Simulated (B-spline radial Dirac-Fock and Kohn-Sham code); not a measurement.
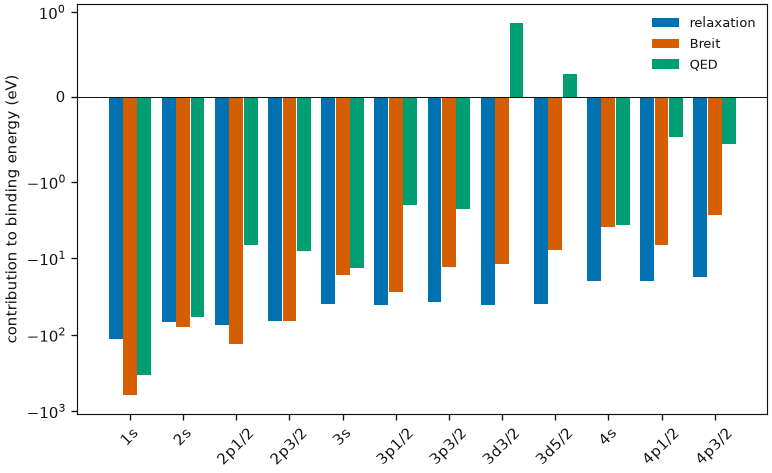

Bars give the relaxation, Breit and QED contributions (eV) to the binding energies of the deepest subshells, counted from the Koopmans value, on an axis that is logarithmic beyond ±1 eV. System: Es³⁺ in the configuration [Rn] 5f10, inside a Watson sphere of charge −3 and radius 1.6 Å that stands in for a crystal. Computed with a B-spline radial code: Dirac–Fock ΔSCF (average of configuration, Fermi nucleus, Breit and QED terms, no correlation). Open shells are averaged over j.

### Which correction is largest for 1s?

Breit, −622 eV.

### How does the QED term of 2p1/2 compare with that of 1s?

−6.8 eV against −334 eV; the QED terms are weighted to the region near the nucleus, where s electrons have the most density.

### For which subshell is the relaxation energy largest in size?

1s, −113 eV.
